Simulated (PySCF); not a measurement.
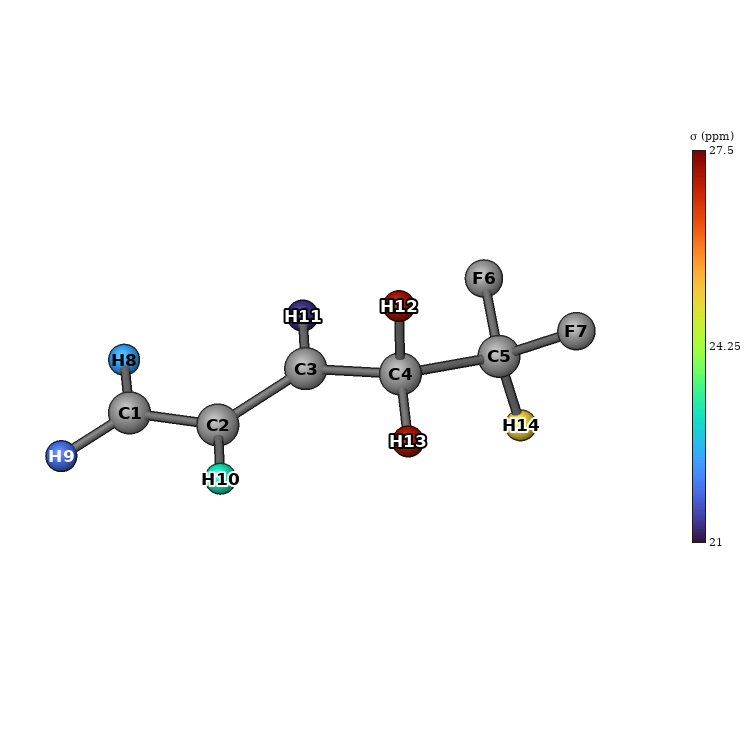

Atoms are coloured by their isotropic NMR shieldings (H only, the others grey). Charge +1, singlet. Geometry: an end point of a reaction path computed with GFN2-xTB. Level of theory: GIAO PBE0/pcSseg-1 NMR shielding, non-relativistic, gas phase (PySCF 2.14.0).

Give the isotropic NMR shieldings of the H atoms atom by atom.

```csv
atom,σ (ppm)
H8,22.41
H9,21.88
H10,23.16
H11,21.29
H12,27.10
H13,27.09
H14,25.04
```

Run time: the PBE0/pcSseg-1 NMR shielding run behind this (14 atoms in its input) took 40 s of wall time on one thread (processor not recorded).
